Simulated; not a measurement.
## CH$_{8}$BP: molecular dynamics (part 1 of 4)

- system: CH$_{8}$BP
- method: RKS B3LYP/6-31G*

It belongs to a series of runs on one base structure; here: dynamics from the highest image of the converged band. Figures and captions count atoms from 1; the log counts them from 0 in places.

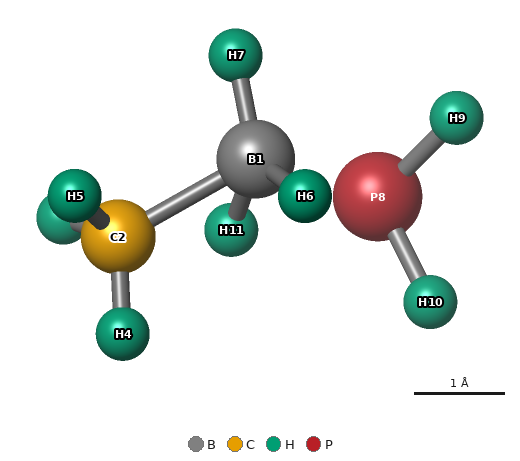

The structure as given in the input (ball-and-stick view, seen at a tilt; atoms are numbered from 1 in the order of the input). Bond lengths as drawn: B–C 1.77 Å, B–H 1.19 to 1.26 Å, C–H 1.09 Å and H–P 1.42 Å.

## Input
```yaml
crystal:
  periodic: [false, false, false]
  atoms:
    - { symbol: B, position_ang: [-0.117077, -0.486401, 0.415152] }
    - { symbol: C, position_ang: [-0.002181, 0.234712, 2.025662] }
    - { symbol: H, position_ang: [-0.864894, 0.12574, 2.689756] }
    - { symbol: H, position_ang: [0.91855, 0.018366, 2.5742] }
    - { symbol: H, position_ang: [0.03449, 1.273323, 1.686682] }
    - { symbol: H, position_ang: [0.929843, -0.326322, -0.127343] }
    - { symbol: H, position_ang: [-1.165681, -0.15335, -0.045658] }
    - { symbol: P, position_ang: [-0.422021, -2.665051, 0.514784] }
    - { symbol: H, position_ang: [-0.416984, -2.579476, -0.902201] }
    - { symbol: H, position_ang: [0.955924, -3.019227, 0.593067] }
    - { symbol: H, position_ang: [-0.168465, -1.141012, 1.490598] }
basis:
  gaussian: { orbitals: "6-31G*" }
hamiltonian:
  xc: b3lyp
md:
  timestep: 0.5
  n_steps: 200
  ensemble: nve
  temperature: 100.0
  initial_velocities: maxwell_boltzmann
  seed: 7632
```

Command:
```bash
dft run input.yaml --threads 1 --pin off --max-ram 2048MiB --backend cpu --events-out ev --progress --plain --runs-dir out
```

## The program's output
```
Engine: dft, x86_64-unknown-linux-gnu
Functional definition: B3LYP
  parameter a0 = 0.2
  parameter ax = 0.72
  parameter ac = 0.81
  exchange = (1 - a0 - ax)*slater_x + ax*b88_x + a0*exact_x
  correlation = (1 - ac)*vwn_rpa_c + ac*lyp_c
775 factors; integrals over basis functions are off by at most 8.0e-4 eV
mean field evaluation 1: about -11126.8689 eV, gradient 3.8e1 eV
mean field evaluation 2: about -11124.1721 eV, gradient 4.8e1 eV
mean field evaluation 4: about -11130.6005 eV, gradient 1.3e0 eV
mean field evaluation 8: about -11130.6169 eV, gradient 2.3e-2 eV
mean field -11130.61688554 eV, -409.0426259407 hartree, gradient 3.9e-5 eV, S^2 0.000000; 0 other end points of the search recorded, 0 dependent functions left out
the calculation of the forces begins
reference -11130.61710651 eV, -409.0426340609 hartree; 17, 17 occupied and 48, 48 virtual orbitals, 775 factors
md step     0: t =     0.00 fs  T =   100.0 K  F+E_penalty+E_count = -11130.61688554 eV  E_kin = 0.116334 eV  conserved = -11130.50055155 eV  (23 SCF iters)
these checks for a lower state are left out or cut short: starts, cluster_reference, orbital_swaps, neighbouring_geometries, increment
775 factors; integrals over basis functions are off by at most 8.0e-4 eV
mean field evaluation 16: about -11130.6134 eV, gradient 4.6e-1 eV
mean field -11130.61430047 eV, -409.0425309409 hartree, gradient 2.3e-5 eV, S^2 0.000000; 0 other end points of the search recorded, 0 dependent functions left out
the calculation of the forces begins
reference -11130.61452155 eV, -409.0425390656 hartree; 17, 17 occupied and 48, 48 virtual orbitals, 775 factors
md step     1: t =     0.50 fs  T =    97.8 K  F+E_penalty+E_count = -11130.61430047 eV  E_kin = 0.113787 eV  conserved = -11130.50051357 eV  (22 SCF iters)
[... from here on the SCF iterations and repeated set-up lines of each step are left out, up to the last step ...]
md step     2: t =     1.00 fs  T =    91.8 K  F+E_penalty+E_count = -11130.60719444 eV  E_kin = 0.106795 eV  conserved = -11130.50039942 eV  (22 SCF iters)
md step     3: t =     1.50 fs  T =    83.5 K  F+E_penalty+E_count = -11130.59737586 eV  E_kin = 0.097131 eV  conserved = -11130.50024467 eV  (22 SCF iters)
md step     4: t =     2.00 fs  T =    74.9 K  F+E_penalty+E_count = -11130.58728307 eV  E_kin = 0.087183 eV  conserved = -11130.50010048 eV  (21 SCF iters)
md step     5: t =     2.50 fs  T =    68.0 K  F+E_penalty+E_count = -11130.57917985 eV  E_kin = 0.079164 eV  conserved = -11130.50001553 eV  (22 SCF iters)
md step     6: t =     3.00 fs  T =    63.9 K  F+E_penalty+E_count = -11130.57439918 eV  E_kin = 0.074384 eV  conserved = -11130.50001531 eV  (22 SCF iters)
md step     7: t =     3.50 fs  T =    62.6 K  F+E_penalty+E_count = -11130.57294985 eV  E_kin = 0.072858 eV  conserved = -11130.50009176 eV  (22 SCF iters)
md step     8: t =     4.00 fs  T =    63.1 K  F+E_penalty+E_count = -11130.57364215 eV  E_kin = 0.073434 eV  conserved = -11130.50020828 eV  (22 SCF iters)
md step     9: t =     4.50 fs  T =    63.9 K  F+E_penalty+E_count = -11130.57464692 eV  E_kin = 0.074328 eV  conserved = -11130.50031855 eV  (22 SCF iters)
md step    10: t =     5.00 fs  T =    63.5 K  F+E_penalty+E_count = -11130.57421622 eV  E_kin = 0.073832 eV  conserved = -11130.50038408 eV  (22 SCF iters)
md step    11: t =     5.50 fs  T =    60.9 K  F+E_penalty+E_count = -11130.57128786 eV  E_kin = 0.070901 eV  conserved = -11130.50038663 eV  (22 SCF iters)
md step    12: t =     6.00 fs  T =    56.3 K  F+E_penalty+E_count = -11130.56579546 eV  E_kin = 0.065469 eV  conserved = -11130.50032692 eV  (22 SCF iters)
md step    13: t =     6.50 fs  T =    50.2 K  F+E_penalty+E_count = -11130.55865710 eV  E_kin = 0.058433 eV  conserved = -11130.50022413 eV  (22 SCF iters)
md step    14: t =     7.00 fs  T =    44.2 K  F+E_penalty+E_count = -11130.55148156 eV  E_kin = 0.051374 eV  conserved = -11130.50010805 eV  (22 SCF iters)
md step    15: t =     7.50 fs  T =    39.6 K  F+E_penalty+E_count = -11130.54609312 eV  E_kin = 0.046081 eV  conserved = -11130.50001219 eV  (22 SCF iters)
md step    16: t =     8.00 fs  T =    37.8 K  F+E_penalty+E_count = -11130.54399669 eV  E_kin = 0.044031 eV  conserved = -11130.49996519 eV  (22 SCF iters)
md step    17: t =     8.50 fs  T =    39.5 K  F+E_penalty+E_count = -11130.54593078 eV  E_kin = 0.045950 eV  conserved = -11130.49998076 eV  (22 SCF iters)
md step    18: t =     9.00 fs  T =    44.4 K  F+E_penalty+E_count = -11130.55165358 eV  E_kin = 0.051601 eV  conserved = -11130.50005244 eV  (22 SCF iters)
md step    19: t =     9.50 fs  T =    51.5 K  F+E_penalty+E_count = -11130.56004330 eV  E_kin = 0.059888 eV  conserved = -11130.50015561 eV  (22 SCF iters)
md step    20: t =    10.00 fs  T =    59.5 K  F+E_penalty+E_count = -11130.56948976 eV  E_kin = 0.069236 eV  conserved = -11130.50025406 eV  (24 SCF iters)
md step    21: t =    10.50 fs  T =    67.2 K  F+E_penalty+E_count = -11130.57845964 eV  E_kin = 0.078147 eV  conserved = -11130.50031236 eV  (23 SCF iters)
md step    22: t =    11.00 fs  T =    73.7 K  F+E_penalty+E_count = -11130.58605275 eV  E_kin = 0.085746 eV  conserved = -11130.50030708 eV  (22 SCF iters)
md step    23: t =    11.50 fs  T =    79.2 K  F+E_penalty+E_count = -11130.59236648 eV  E_kin = 0.092131 eV  conserved = -11130.50023573 eV  (22 SCF iters)
md step    24: t =    12.00 fs  T =    84.6 K  F+E_penalty+E_count = -11130.59852881 eV  E_kin = 0.098409 eV  conserved = -11130.50011999 eV  (22 SCF iters)
md step    25: t =    12.50 fs  T =    91.4 K  F+E_penalty+E_count = -11130.60635609 eV  E_kin = 0.106356 eV  conserved = -11130.50000001 eV  (22 SCF iters)
md step    26: t =    13.00 fs  T =   101.3 K  F+E_penalty+E_count = -11130.61773329 eV  E_kin = 0.117814 eV  conserved = -11130.49991879 eV  (26 SCF iters)
md step    27: t =    13.50 fs  T =   115.2 K  F+E_penalty+E_count = -11130.63395562 eV  E_kin = 0.134052 eV  conserved = -11130.49990347 eV  (26 SCF iters)
md step    28: t =    14.00 fs  T =   133.5 K  F+E_penalty+E_count = -11130.65531548 eV  E_kin = 0.155362 eV  conserved = -11130.49995320 eV  (26 SCF iters)
md step    29: t =    14.50 fs  T =   155.6 K  F+E_penalty+E_count = -11130.68111269 eV  E_kin = 0.181070 eV  conserved = -11130.50004313 eV  (26 SCF iters)
md step    30: t =    15.00 fs  T =   180.4 K  F+E_penalty+E_count = -11130.71004363 eV  E_kin = 0.209906 eV  conserved = -11130.50013724 eV  (26 SCF iters)
md step    31: t =    15.50 fs  T =   206.8 K  F+E_penalty+E_count = -11130.74075408 eV  E_kin = 0.240546 eV  conserved = -11130.50020826 eV  (26 SCF iters)
md step    32: t =    16.00 fs  T =   233.8 K  F+E_penalty+E_count = -11130.77228201 eV  E_kin = 0.272034 eV  conserved = -11130.50024788 eV  (28 SCF iters)
md step    33: t =    16.50 fs  T =   261.3 K  F+E_penalty+E_count = -11130.80421621 eV  E_kin = 0.303949 eV  conserved = -11130.50026769 eV  (27 SCF iters)
md step    34: t =    17.00 fs  T =   289.0 K  F+E_penalty+E_count = -11130.83653216 eV  E_kin = 0.336235 eV  conserved = -11130.50029710 eV  (27 SCF iters)
md step    35: t =    17.50 fs  T =   317.0 K  F+E_penalty+E_count = -11130.86916533 eV  E_kin = 0.368793 eV  conserved = -11130.50037196 eV  (27 SCF iters)
md step    36: t =    18.00 fs  T =   344.7 K  F+E_penalty+E_count = -11130.90147753 eV  E_kin = 0.400957 eV  conserved = -11130.50052077 eV  (27 SCF iters)
md step    37: t =    18.50 fs  T =   370.6 K  F+E_penalty+E_count = -11130.93183313 eV  E_kin = 0.431085 eV  conserved = -11130.50074771 eV  (27 SCF iters)
md step    38: t =    19.00 fs  T =   392.4 K  F+E_penalty+E_count = -11130.95755103 eV  E_kin = 0.456536 eV  conserved = -11130.50101541 eV  (26 SCF iters)
md step    39: t =    19.50 fs  T =   407.6 K  F+E_penalty+E_count = -11130.97547164 eV  E_kin = 0.474231 eV  conserved = -11130.50124048 eV  (24 SCF iters)
md step    40: t =    20.00 fs  T =   414.2 K  F+E_penalty+E_count = -11130.98318761 eV  E_kin = 0.481874 eV  conserved = -11130.50131391 eV  (26 SCF iters)
md step    41: t =    20.50 fs  T =   412.2 K  F+E_penalty+E_count = -11130.98062220 eV  E_kin = 0.479475 eV  conserved = -11130.50114686 eV  (26 SCF iters)
md step    42: t =    21.00 fs  T =   404.4 K  F+E_penalty+E_count = -11130.97122975 eV  E_kin = 0.470490 eV  conserved = -11130.50073938 eV  (26 SCF iters)
md step    43: t =    21.50 fs  T =   396.8 K  F+E_penalty+E_count = -11130.96186031 eV  E_kin = 0.461638 eV  conserved = -11130.50022233 eV  (26 SCF iters)
md step    44: t =    22.00 fs  T =   396.2 K  F+E_penalty+E_count = -11130.96073543 eV  E_kin = 0.460914 eV  conserved = -11130.49982094 eV  (26 SCF iters)
md step    45: t =    22.50 fs  T =   407.8 K  F+E_penalty+E_count = -11130.97409181 eV  E_kin = 0.474352 eV  conserved = -11130.49973937 eV  (26 SCF iters)
md step    46: t =    23.00 fs  T =   432.5 K  F+E_penalty+E_count = -11131.00318963 eV  E_kin = 0.503155 eV  conserved = -11130.50003461 eV  (25 SCF iters)
md step    47: t =    23.50 fs  T =   466.7 K  F+E_penalty+E_count = -11131.04347885 eV  E_kin = 0.542894 eV  conserved = -11130.50058459 eV  (26 SCF iters)
md step    48: t =    24.00 fs  T =   503.0 K  F+E_penalty+E_count = -11131.08638467 eV  E_kin = 0.585211 eV  conserved = -11130.50117342 eV  (26 SCF iters)
md step    49: t =    24.50 fs  T =   533.7 K  F+E_penalty+E_count = -11131.12252259 eV  E_kin = 0.620910 eV  conserved = -11130.50161272 eV  (26 SCF iters)
md step    50: t =    25.00 fs  T =   552.5 K  F+E_penalty+E_count = -11131.14459660 eV  E_kin = 0.642786 eV  conserved = -11130.50181084 eV  (26 SCF iters)
md step    51: t =    25.50 fs  T =   556.3 K  F+E_penalty+E_count = -11131.14893074 eV  E_kin = 0.647164 eV  conserved = -11130.50176675 eV  (26 SCF iters)
md step    52: t =    26.00 fs  T =   545.1 K  F+E_penalty+E_count = -11131.13562080 eV  E_kin = 0.634087 eV  conserved = -11130.50153382 eV  (26 SCF iters)
md step    53: t =    26.50 fs  T =   521.5 K  F+E_penalty+E_count = -11131.10782733 eV  E_kin = 0.606647 eV  conserved = -11130.50118031 eV  (26 SCF iters)
md step    54: t =    27.00 fs  T =   490.0 K  F+E_penalty+E_count = -11131.07075875 eV  E_kin = 0.569988 eV  conserved = -11130.50077123 eV  (27 SCF iters)
md step    55: t =    27.50 fs  T =   455.8 K  F+E_penalty+E_count = -11131.03065209 eV  E_kin = 0.530290 eV  conserved = -11130.50036200 eV  (27 SCF iters)
md step    56: t =    28.00 fs  T =   424.5 K  F+E_penalty+E_count = -11130.99386883 eV  E_kin = 0.493870 eV  conserved = -11130.49999868 eV  (28 SCF iters)
md step    57: t =    28.50 fs  T =   400.9 K  F+E_penalty+E_count = -11130.96612084 eV  E_kin = 0.466401 eV  conserved = -11130.49971958 eV  (22 SCF iters)
md step    58: t =    29.00 fs  T =   388.8 K  F+E_penalty+E_count = -11130.95182391 eV  E_kin = 0.452271 eV  conserved = -11130.49955316 eV  (25 SCF iters)
md step    59: t =    29.50 fs  T =   390.3 K  F+E_penalty+E_count = -11130.95361361 eV  E_kin = 0.454099 eV  conserved = -11130.49951472 eV  (22 SCF iters)
md step    60: t =    30.00 fs  T =   406.1 K  F+E_penalty+E_count = -11130.97208406 eV  E_kin = 0.472481 eV  conserved = -11130.49960349 eV  (22 SCF iters)
md step    61: t =    30.50 fs  T =   435.0 K  F+E_penalty+E_count = -11131.00579735 eV  E_kin = 0.505995 eV  conserved = -11130.49980257 eV  (26 SCF iters)
md step    62: t =    31.00 fs  T =   474.0 K  F+E_penalty+E_count = -11131.05155856 eV  E_kin = 0.551475 eV  conserved = -11130.50008352 eV  (26 SCF iters)
md step    63: t =    31.50 fs  T =   519.6 K  F+E_penalty+E_count = -11131.10488555 eV  E_kin = 0.604473 eV  conserved = -11130.50041300 eV  (26 SCF iters)
md step    64: t =    32.00 fs  T =   567.2 K  F+E_penalty+E_count = -11131.16057410 eV  E_kin = 0.659818 eV  conserved = -11130.50075600 eV  (26 SCF iters)
md step    65: t =    32.50 fs  T =   612.2 K  F+E_penalty+E_count = -11131.21328870 eV  E_kin = 0.712211 eV  conserved = -11130.50107802 eV  (26 SCF iters)
md step    66: t =    33.00 fs  T =   650.6 K  F+E_penalty+E_count = -11131.25815335 eV  E_kin = 0.756812 eV  conserved = -11130.50134103 eV  (26 SCF iters)
md step    67: t =    33.50 fs  T =   679.0 K  F+E_penalty+E_count = -11131.29137591 eV  E_kin = 0.789875 eV  conserved = -11130.50150097 eV  (26 SCF iters)
md step    68: t =    34.00 fs  T =   695.8 K  F+E_penalty+E_count = -11131.31093871 eV  E_kin = 0.809430 eV  conserved = -11130.50150837 eV  (26 SCF iters)
md step    69: t =    34.50 fs  T =   701.4 K  F+E_penalty+E_count = -11131.31732127 eV  E_kin = 0.816002 eV  conserved = -11130.50131976 eV  (25 SCF iters)
md step    70: t =    35.00 fs  T =   698.9 K  F+E_penalty+E_count = -11131.31404396 eV  E_kin = 0.813108 eV  conserved = -11130.50093600 eV  (26 SCF iters)
md step    71: t =    35.50 fs  T =   693.8 K  F+E_penalty+E_count = -11131.30753060 eV  E_kin = 0.807094 eV  conserved = -11130.50043626 eV  (26 SCF iters)
md step    72: t =    36.00 fs  T =   692.6 K  F+E_penalty+E_count = -11131.30576302 eV  E_kin = 0.805772 eV  conserved = -11130.49999099 eV  (26 SCF iters)
md step    73: t =    36.50 fs  T =   701.3 K  F+E_penalty+E_count = -11131.31566254 eV  E_kin = 0.815866 eV  conserved = -11130.49979666 eV  (26 SCF iters)
md step    74: t =    37.00 fs  T =   722.3 K  F+E_penalty+E_count = -11131.34018213 eV  E_kin = 0.840224 eV  conserved = -11130.49995803 eV  (26 SCF iters)
md step    75: t =    37.50 fs  T =   753.3 K  F+E_penalty+E_count = -11131.37679841 eV  E_kin = 0.876390 eV  conserved = -11130.50040791 eV  (25 SCF iters)
md step    76: t =    38.00 fs  T =   788.7 K  F+E_penalty+E_count = -11131.41852364 eV  E_kin = 0.917581 eV  conserved = -11130.50094288 eV  (26 SCF iters)
md step    77: t =    38.50 fs  T =   821.4 K  F+E_penalty+E_count = -11131.45691229 eV  E_kin = 0.955563 eV  conserved = -11130.50134968 eV  (26 SCF iters)
md step    78: t =    39.00 fs  T =   845.6 K  F+E_penalty+E_count = -11131.48526561 eV  E_kin = 0.983751 eV  conserved = -11130.50151510 eV  (23 SCF iters)
md step    79: t =    39.50 fs  T =   858.7 K  F+E_penalty+E_count = -11131.50042151 eV  E_kin = 0.998971 eV  conserved = -11130.50145035 eV  (26 SCF iters)
md step    80: t =    40.00 fs  T =   860.9 K  F+E_penalty+E_count = -11131.50271007 eV  E_kin = 1.001465 eV  conserved = -11130.50124479 eV  (26 SCF iters)
md step    81: t =    40.50 fs  T =   854.2 K  F+E_penalty+E_count = -11131.49471709 eV  E_kin = 0.993719 eV  conserved = -11130.50099768 eV  (26 SCF iters)
md step    82: t =    41.00 fs  T =   841.6 K  F+E_penalty+E_count = -11131.47982656 eV  E_kin = 0.979051 eV  conserved = -11130.50077511 eV  (26 SCF iters)
md step    83: t =    41.50 fs  T =   825.7 K  F+E_penalty+E_count = -11131.46120946 eV  E_kin = 0.960610 eV  conserved = -11130.50059910 eV  (26 SCF iters)
md step    84: t =    42.00 fs  T =   808.9 K  F+E_penalty+E_count = -11131.44145576 eV  E_kin = 0.940997 eV  conserved = -11130.50045920 eV  (25 SCF iters)
md step    85: t =    42.50 fs  T =   792.9 K  F+E_penalty+E_count = -11131.42269595 eV  E_kin = 0.922364 eV  conserved = -11130.50033205 eV  (26 SCF iters)
md step    86: t =    43.00 fs  T =   779.4 K  F+E_penalty+E_count = -11131.40692139 eV  E_kin = 0.906722 eV  conserved = -11130.50019978 eV  (26 SCF iters)
md step    87: t =    43.50 fs  T =   770.3 K  F+E_penalty+E_count = -11131.39623115 eV  E_kin = 0.896171 eV  conserved = -11130.50005980 eV  (22 SCF iters)
md step    88: t =    44.00 fs  T =   767.5 K  F+E_penalty+E_count = -11131.39283519 eV  E_kin = 0.892903 eV  conserved = -11130.49993190 eV  (22 SCF iters)
md step    89: t =    44.50 fs  T =   772.7 K  F+E_penalty+E_count = -11131.39873465 eV  E_kin = 0.898881 eV  conserved = -11130.49985415 eV  (22 SCF iters)
md step    90: t =    45.00 fs  T =   786.7 K  F+E_penalty+E_count = -11131.41512466 eV  E_kin = 0.915251 eV  conserved = -11130.49987345 eV  (22 SCF iters)
md step    91: t =    45.50 fs  T =   809.4 K  F+E_penalty+E_count = -11131.44167523 eV  E_kin = 0.941646 eV  conserved = -11130.50002919 eV  (22 SCF iters)
md step    92: t =    46.00 fs  T =   838.6 K  F+E_penalty+E_count = -11131.47594733 eV  E_kin = 0.975612 eV  conserved = -11130.50033580 eV  (27 SCF iters)
md step    93: t =    46.50 fs  T =   870.3 K  F+E_penalty+E_count = -11131.51322484 eV  E_kin = 1.012458 eV  conserved = -11130.50076694 eV  (27 SCF iters)
md step    94: t =    47.00 fs  T =   898.9 K  F+E_penalty+E_count = -11131.54698393 eV  E_kin = 1.045734 eV  conserved = -11130.50124972 eV  (28 SCF iters)
md step    95: t =    47.50 fs  T =   918.4 K  F+E_penalty+E_count = -11131.57008239 eV  E_kin = 1.068414 eV  conserved = -11130.50166880 eV  (26 SCF iters)
md step    96: t =    48.00 fs  T =   923.8 K  F+E_penalty+E_count = -11131.57658115 eV  E_kin = 1.074698 eV  conserved = -11130.50188340 eV  (26 SCF iters)
md step    97: t =    48.50 fs  T =   913.0 K  F+E_penalty+E_count = -11131.56389156 eV  E_kin = 1.062125 eV  conserved = -11130.50176676 eV  (23 SCF iters)
md step    98: t =    49.00 fs  T =   888.3 K  F+E_penalty+E_count = -11131.53462160 eV  E_kin = 1.033353 eV  conserved = -11130.50126906 eV  (26 SCF iters)
md step    99: t =    49.50 fs  T =   856.7 K  F+E_penalty+E_count = -11131.49715090 eV  E_kin = 0.996661 eV  conserved = -11130.50048984 eV  (26 SCF iters)
md step   100: t =    50.00 fs  T =   828.9 K  F+E_penalty+E_count = -11131.46393091 eV  E_kin = 0.964236 eV  conserved = -11130.49969521 eV  (22 SCF iters)
md step   101: t =    50.50 fs  T =   815.0 K  F+E_penalty+E_count = -11131.44736732 eV  E_kin = 0.948147 eV  conserved = -11130.49922075 eV  (22 SCF iters)
md step   102: t =    51.00 fs  T =   821.4 K  F+E_penalty+E_count = -11131.45479656 eV  E_kin = 0.955513 eV  conserved = -11130.49928402 eV  (22 SCF iters)
md step   103: t =    51.50 fs  T =   847.1 K  F+E_penalty+E_count = -11131.48527284 eV  E_kin = 0.985428 eV  conserved = -11130.49984513 eV  (21 SCF iters)
md step   104: t =    52.00 fs  T =   885.0 K  F+E_penalty+E_count = -11131.53014229 eV  E_kin = 1.029503 eV  conserved = -11130.50063969 eV  (27 SCF iters)
md step   105: t =    52.50 fs  T =   924.6 K  F+E_penalty+E_count = -11131.57694015 eV  E_kin = 1.075588 eV  conserved = -11130.50135230 eV  (27 SCF iters)
```

The B3LYP/6-31G* dynamics run behind this (11 atoms in its input) needed 5 min of wall time on one thread of Intel Xeon 6975P-C (Granite Rapids), with a peak memory of 0.14 GiB. The host was shared with other jobs. The program was a development build.
